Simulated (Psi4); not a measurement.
# BNH3Cl (SMILES NBCl) at MP2/def2-QZVP (density fitting, density fitting for correlation, sweep point 5)

What is the vertical singlet–triplet gap of BNH3Cl at MP2/def2-QZVP (density fitting, density fitting for correlation, sweep point 5)? Input form: a Python script.

The calculation is run with Psi4 1.11.

## Step 1: The system as given

The species is BNH3Cl (6 atoms), meant as a singlet with charge 0. SMILES: `NBCl`. The coordinates come from a PBE0-D4/def2-TZVP relaxation.

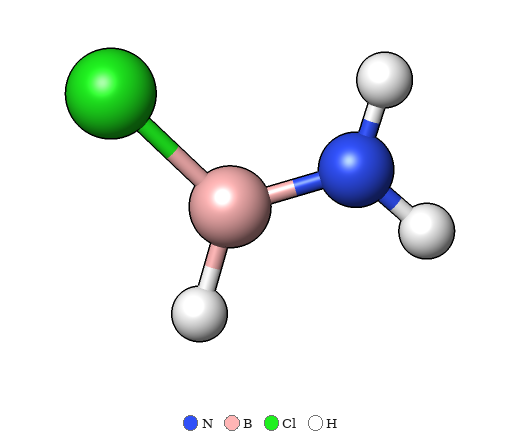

Viewed from a chosen angle; nitrogen blue, boron pink, chlorine green, hydrogen white.

## Step 2: The energy at MP2/def2-QZVP (density fitting, density fitting for correlation, sweep point 5)

The input, job.py:

```python
import psi4

psi4.set_memory(1600000000)
psi4.set_num_threads(1)
psi4.set_output_file('output.dat', False)

m = psi4.geometry("""
0 1
N     -0.74757565    -0.01473986    -1.24343979
B      0.69844278    -0.30027748     0.91406053
Cl     1.00136587     2.24745128     3.05379742
H     -0.96716183    -1.41597179    -2.50691068
H     -1.66031337     1.59587371    -1.67845474
H      1.75517762    -2.23346731     1.37401987
units bohr
symmetry c1
""")

options = {'basis': 'def2-QZVP', 'puream': True, 'scf_type': 'df', 'num_frozen_docc': 7}
psi4.set_options(options)

e, wfn = psi4.energy('mp2', molecule=m, return_wfn=True)
print(f'total energy {e:.8f} hartree = {e * 27.211386:.5f} eV')
```

Launch:

```bash
$ python job.py
```

output.dat:

```text
[...]
  Running in c1 symmetry.
[...]
  Nuclear repulsion =   85.398153575896458
[...]
  Multiplicity = 1
[...]
  Nalpha       = 16
  Nbeta        = 16
[...]
    Number of basis functions: 274
[...]
   @DF-RHF iter   1:  -540.43441010230754   -6.01834e-01   1.77293e-03 DIIS/ADIIS
[...]
   @DF-RHF iter  11:  -540.53389180521265   -2.33058e-11   4.33104e-09 DIIS
[...]
    Orbital Energies [Eh]
    ---------------------
    Doubly Occupied:
       1A   -104.816435     2A    -15.568780     3A    -10.543591
       4A     -8.010479     5A     -8.009515     6A     -8.009344
       7A     -7.645603     8A     -1.185098     9A     -1.088100
      10A     -0.727935    11A     -0.702520    12A     -0.593418
      13A     -0.515027    14A     -0.494992    15A     -0.441415
      16A     -0.430972
[...]
  @DF-RHF Final Energy:  -540.53389180521265
   => Energetics <=
    Nuclear Repulsion Energy =             85.3981535758964583
    One-Electron Energy =                -914.2976410222221375
    Two-Electron Energy =                 288.3655956411130319
    Total Energy =                       -540.5338918052126473
[...]
 Multipole Moments:
 ------------------------------------------------------------------------------------
     Multipole            Electronic (a.u.)      Nuclear  (a.u.)        Total (a.u.)
 ------------------------------------------------------------------------------------
 L = 1.  Multiply by 2.5417464519 to convert [e a0] to [Debye]
 Dipole X            :          1.1045585           -1.5168329           -0.4122744
 Dipole Y            :          2.1872975           -2.5325794           -0.3452819
 Dipole Z            :          3.2052224           -4.0964306           -0.8912082
 Magnitude           :                                                    1.0408851
[...]
```

The script printed:

```text
total energy -541.08100377 hartree = -14723.56405 eV
```

Wall time 5.1 s (1 thread of Intel Xeon Platinum 8559C (Emerald Rapids), shared host); peak memory 0.59 GiB.

## Step 3: The triplet at the same level

Edit job.py of step 2 so:

```diff
@@ -2,8 +2,8 @@
 
-psi4.set_memory(1600000000)
+psi4.set_memory('1600 MB')
 psi4.set_num_threads(1)
-psi4.set_output_file('output.dat', False)
+psi4.core.set_output_file('bclh3n.out', False)
 
 m = psi4.geometry("""
-0 1
+0 3
 N     -0.74757565    -0.01473986    -1.24343979
@@ -18,3 +18,3 @@
 
-options = {'basis': 'def2-QZVP', 'puream': True, 'scf_type': 'df', 'num_frozen_docc': 7}
+options = {'basis': 'def2-QZVP', 'reference': 'uhf', 'puream': True, 'scf_type': 'df', 'num_frozen_docc': 7, 'maxiter': 150}
 psi4.set_options(options)
```

Launch:

```bash
$ python job.py
```

bclh3n.out:

```text
[...]
  Running in c1 symmetry.
[...]
  Nuclear repulsion =   85.398153575896458
[...]
  Multiplicity = 3
[...]
  Nalpha       = 17
  Nbeta        = 15
[...]
    Number of basis functions: 274
[...]
   @DF-UHF iter   1:  -540.10536292489473   -2.72786e-01   2.08323e-03 ADIIS/DIIS
[...]
   @DF-UHF iter  19:  -540.26918256015392   -4.74074e-11   9.04247e-09 DIIS
[...]
   @S^2 Observed:                2.020062106E+00
[...]
    Orbital Energies [Eh]
    ---------------------
    Alpha Occupied:
       1A   -104.971759     2A    -15.514805     3A    -10.693528
       4A     -8.178964     5A     -8.155642     6A     -8.154942
       7A     -7.568167     8A     -1.242060     9A     -1.136132
      10A     -0.737708    11A     -0.680449    12A     -0.648673
      13A     -0.597075    14A     -0.591423    15A     -0.497962
      16A     -0.449573    17A     -0.153211
    Alpha Virtual:
      18A      0.103581    19A      0.119259    20A      0.124240
      21A      0.149979    22A      0.158262    23A      0.200827
      24A      0.212829    25A      0.234200    26A      0.271444
[...]
  @DF-UHF Final Energy:  -540.26918256015392
   => Energetics <=
    Nuclear Repulsion Energy =             85.3981535758964583
    One-Electron Energy =                -912.6376546212455878
    Two-Electron Energy =                 286.9703184851952074
    Total Energy =                       -540.2691825601539222
  UHF NO Occupations:
  HONO-2 :   15  A 1.9952407
  HONO-1 :   16  A 1.0000000
[...]
 Multipole Moments:
 ------------------------------------------------------------------------------------
     Multipole            Electronic (a.u.)      Nuclear  (a.u.)        Total (a.u.)
 ------------------------------------------------------------------------------------
 L = 1.  Multiply by 2.5417464519 to convert [e a0] to [Debye]
 Dipole X            :          1.2986148           -1.5168329           -0.2182181
 Dipole Y            :          3.5534814           -2.5325794            1.0209019
 Dipole Z            :          4.4034352           -4.0964306            0.3070046
 Magnitude           :                                                    1.0881690
[...]
```

Standard output:

```text
total energy -540.79845491 hartree = -14715.87550 eV
```

It took 7.2 s on 1 thread of Intel Xeon Platinum 8559C (Emerald Rapids), shared host; peak memory 0.62 GiB.

## Step 4: Summary of results

Level: MP2/def2-QZVP (density fitting, density fitting for correlation, sweep point 5), 7 core orbitals frozen.

```
                                                           quantity          value
                                              singlet: total energy  -541.08100 Eh
                       singlet: HOMO energy (Hartree–Fock orbitals)      -11.73 eV
                       singlet: LUMO energy (Hartree–Fock orbitals)        2.78 eV
                     singlet: HOMO–LUMO gap (Hartree–Fock orbitals)       14.51 eV
               singlet: correlation energy (7 core orbitals frozen)     -547.1 mEh
                                              triplet: total energy  -540.79845 Eh
triplet: HOMO energy (Hartree–Fock orbitals) (highest over α and β)       -4.17 eV
 triplet: LUMO energy (Hartree–Fock orbitals) (lowest over α and β)       -2.76 eV
               triplet: correlation energy (7 core orbitals frozen)     -529.3 mEh
                         triplet: ⟨S²⟩ of the reference determinant          2.020
                   vertical energy of the triplet above the singlet       7.689 eV
```

At this shape the triplet lies 7.69 eV (177 kcal/mol) above the singlet.
